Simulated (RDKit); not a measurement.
**C2H7FSSi (SMILES C[SiH](S)CF): levels of theory compared**

We compute a comparison of 3 runs (MMFF94, UFF, extended Hückel) of C2H7FSSi. Input form: a Python script.

The results are computed with RDKit 2026.09.1.

1 further run of the same task is left out (set aside as unsound or not needed).

## (1) The molecule

C2H7FSSi: 12 atoms, total charge 0, spin state singlet. As SMILES, `C[SiH](S)CF`. Geometry: relaxed at PBE0-D4/def2-TZVP. This is one conformer, not always the lowest.

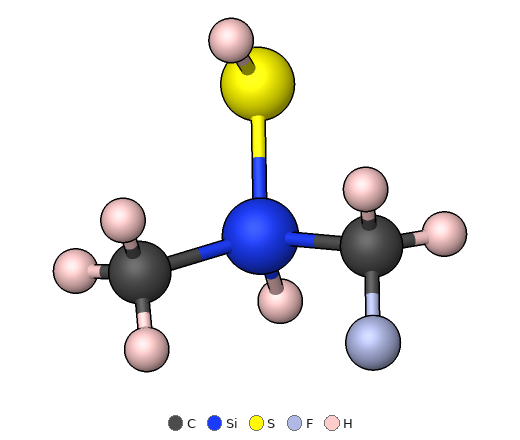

Viewed from a chosen angle; carbon dark grey, silicon blue, sulfur yellow, fluorine light blue, hydrogen pink.

## (2) The energy at MMFF94 (run 1)

File mol.xyz:

```xyz
12

C     -1.406900     0.521600     0.594100
Si     0.331200     0.584200    -0.067000
S      1.817500     0.673800     1.474700
C      0.676600    -0.943500    -1.132000
F     -0.307900    -1.075800    -2.110900
H     -1.638400     1.421900     1.166100
H     -1.546300    -0.344400     1.245900
H     -2.115500     0.440000    -0.234200
H      0.570100     1.811700    -0.868200
H      1.368400    -0.416000     2.121100
H      1.649400    -0.871200    -1.628500
H      0.678700    -1.857400    -0.527000
```

File run.py:

```python
# MMFF94 energy with RDKit
import json
import numpy as np
from rdkit import Chem
from rdkit.Chem import AllChem
from rdkit.Chem import rdDetermineBonds

m = Chem.MolFromXYZFile("mol.xyz")
rdDetermineBonds.DetermineBonds(m, charge=0)
print("perceived SMILES:", Chem.MolToSmiles(Chem.RemoveHs(m)))
symbols = [a.GetSymbol() for a in m.GetAtoms()]
start = m.GetConformer().GetPositions().copy()

props = AllChem.MMFFGetMoleculeProperties(m, mmffVariant="MMFF94")
ff = AllChem.MMFFGetMoleculeForceField(m, props)
e = ff.CalcEnergy()
g = np.array(ff.CalcGrad()).reshape(-1, 3)
print(f"MMFF94 energy {e:.5f} kcal/mol, gradient norm {np.linalg.norm(g):.4f} kcal/mol/angstrom")
print("atom  type  charge   gradient")
for i, a in enumerate(symbols):
    print(f"{a:<2}{i + 1:<3} {props.GetMMFFAtomType(i):4d} {props.GetMMFFPartialCharge(i):8.4f}  " + " ".join(f"{c:9.4f}" for c in g[i]))
names = ["Bond", "Angle", "StretchBend", "Oop", "Torsion", "VdW", "Ele"]
terms = []
for name in names:
    for other in names:
        getattr(props, f"SetMMFF{other}Term")(other == name)
    terms.append(AllChem.MMFFGetMoleculeForceField(m, props).CalcEnergy())
    print(f"{name:<12} {terms[-1]:11.5f} kcal/mol")
json.dump(dict(symbols=symbols, start=start.tolist(), energy=e, gradient=g.tolist(), charges_other=[props.GetMMFFPartialCharge(i) for i in range(len(symbols))], atom_types=[str(props.GetMMFFAtomType(i)) for i in range(len(symbols))], energy_term_names=names, energy_terms=terms), open("results.json", "w"))
```

On the command line:

```bash
$ python run.py
```

The log of the run:

```text
perceived SMILES: C[Si@@H](S)CF
MMFF94 energy 13.91789 kcal/mol, gradient norm 39.0462 kcal/mol/angstrom
atom  type  charge   gradient
C 1      1  -0.0805    -9.1672   -0.4982   -0.8847
Si2     19   0.6910     0.0448    8.7477   17.1607
S 3     15  -0.5100     5.8393    5.1753   -6.0621
C 4      1   0.2595    11.9985   -3.1930    6.7938
F 5     11  -0.3400   -17.8656   -4.1355  -19.1985
H 6      5   0.0000     1.1753   -1.1989   -0.6036
H 7      5   0.0000     0.4597    0.5882   -0.6011
H 8      5   0.0000     1.7746   -0.8003   -0.6233
H 9      5  -0.2000     3.4321   -0.1531    1.2018
H 10    71   0.1800    -3.1643   -2.2734   -1.1207
H 11     5   0.0000     1.9661   -1.4982    2.6774
H 12     5   0.0000     3.5068   -0.7606    1.2602
Bond             1.42100 kcal/mol
Angle            1.19828 kcal/mol
StretchBend     -0.47314 kcal/mol
Oop              0.00000 kcal/mol
Torsion          0.08868 kcal/mol
VdW             -0.52993 kcal/mol
Ele             12.21301 kcal/mol
```

Wall time 0.16 s (1 thread of Intel Xeon Platinum 8488C (Sapphire Rapids), shared host).

## (3) The energy at UFF (run 2)

mol.xyz is that of step 2.

File ff.py:

```python
# UFF energy with RDKit
import json
import numpy as np
from rdkit import Chem
from rdkit.Chem import AllChem
from rdkit.Chem import rdDetermineBonds

molecule = Chem.MolFromXYZFile("mol.xyz")
rdDetermineBonds.DetermineBonds(molecule, charge=0)
print("perceived SMILES:", Chem.MolToSmiles(Chem.RemoveHs(molecule)))
symbols = [a.GetSymbol() for a in molecule.GetAtoms()]
start = molecule.GetConformer().GetPositions().copy()

ff = AllChem.UFFGetMoleculeForceField(molecule)
e = ff.CalcEnergy()
g = np.array(ff.CalcGrad()).reshape(-1, 3)
print(f"UFF energy {e:.5f} kcal/mol, gradient norm {np.linalg.norm(g):.4f} kcal/mol/angstrom")
json.dump(dict(symbols=symbols, start=start.tolist(), energy=e, gradient=g.tolist()), open("results.json", "w"))
```

On the command line:

```bash
$ python ff.py
```

The log of the run:

```text
perceived SMILES: C[Si@@H](S)CF
UFF energy 1.22136 kcal/mol, gradient norm 57.8261 kcal/mol/angstrom
```

Run time: 0.16 s. Hardware: 1 thread of Intel Xeon Platinum 8488C (Sapphire Rapids), shared host.

## (4) The charge distribution at extended Hückel (run 3)

mol.xyz is that of step 3.

File ff.py:

```python
import json
import numpy as np
from rdkit import Chem
from rdkit.Chem import AllChem
from rdkit.Chem import rdDetermineBonds
from rdkit.Chem import rdEHTTools

m = Chem.MolFromXYZFile("mol.xyz")
symbols = [a.GetSymbol() for a in m.GetAtoms()]
start = m.GetConformer().GetPositions().copy()

ok, res = rdEHTTools.RunMol(m, keepOverlapAndHamiltonianMatrices=True)
if not ok:
    raise RuntimeError("the extended Hueckel run failed")
eps = np.array(res.GetOrbitalEnergies())
nel = res.numElectrons
homo = (nel + 1) // 2 - 1
print(f"{res.numOrbitals} orbitals, {nel} valence electrons, sum of one-electron energies {res.totalEnergy:.4f} eV")
for i in range(max(0, homo - 5), min(len(eps), homo + 6)):
    print(f"{i + 1:4d} {eps[i]:10.4f} eV", "(HOMO)" if i == homo else "(LUMO)" if i == homo + 1 else "")
q = np.array(res.GetAtomicCharges())
print("Mulliken charges:", " ".join(f"{a}{i + 1}={c:+.3f}" for i, (a, c) in enumerate(zip(symbols, q))))
op = res.GetReducedOverlapPopulationMatrix()
pairs = [(k, i, op[i * (i + 1) // 2 + k]) for i in range(len(symbols)) for k in range(i) if abs(op[i * (i + 1) // 2 + k]) > 0.1]
print("reduced overlap populations above 0.1")
for k, i, p in pairs:
    print(f"  {symbols[k]}{k + 1}-{symbols[i]}{i + 1} {p:7.3f}")
json.dump(dict(symbols=symbols, start=start.tolist(), energy=res.totalEnergy * 23.060548, homo=eps[homo], lumo=eps[homo + 1] if homo + 1 < len(eps) else None, orbital_energies=eps.round(4).tolist(), charges_mulliken=q.tolist(), bond_orders=[[k + 1, i + 1, round(p, 4)] for k, i, p in pairs], nel=nel), open("results.json", "w"))
```

On the command line:

```bash
$ python ff.py
```

The log of the run:

```text
27 orbitals, 32 valence electrons, sum of one-electron energies -587.2003 eV
  11   -15.1285 eV
  12   -14.0623 eV
  13   -13.7016 eV
  14   -12.9271 eV
  15   -11.6873 eV
  16   -10.8795 eV (HOMO)
  17     0.3424 eV (LUMO)
  18     3.3790 eV
  19     3.9286 eV
  20     4.2173 eV
  21     4.9810 eV
Mulliken charges: C1=-0.446 Si2=+1.193 S3=-0.238 C4=+0.231 F5=-0.610 H6=+0.039 H7=+0.039 H8=+0.040 H9=-0.260 H10=-0.029 H11=+0.020 H12=+0.020
reduced overlap populations above 0.1
  C1-Si2   0.684
  Si2-S3   0.723
  Si2-C4   0.680
  C4-F5   0.428
  C1-H6   0.785
  C1-H7   0.783
  C1-H8   0.783
  Si2-H9   0.732
  S3-H10   0.716
  C4-H11   0.791
  C4-H12   0.790
```

Run time: 0.16 s. Hardware: 1 thread of Intel Xeon Platinum 8488C (Sapphire Rapids), shared host.

Atomic charges (e):

```csv
atom,Mulliken
C1,-0.446
Si2,+1.193
S3,-0.238
C4,+0.231
F5,-0.610
H6,+0.039
H7,+0.039
H8,+0.040
H9,-0.260
H10,-0.029
H11,+0.020
H12,+0.020
```

## (5) All runs side by side

```csv
run,level,task,energy (Eh),largest force (eV/Å),wall time
1,MMFF94,energy,0.022180,1.151,0.16 s
2,UFF,energy,0.001946,1.258,0.16 s
3,extended Hückel,properties,-21.579213,–,0.16 s
```

## (6) Summary of results

| quantity | value |
| --- | --- |
| run 3: sum of orbital energies | -21.57921 Eh |
| run 3: HOMO energy | -10.88 eV |
| run 3: LUMO energy | 0.34 eV |
| run 3: HOMO–LUMO gap | 11.22 eV |

Force-field and semi-empirical energies have zeros of their own, so their totals don't compare. All runs together took 0.48 s, the longest 0.16 s.
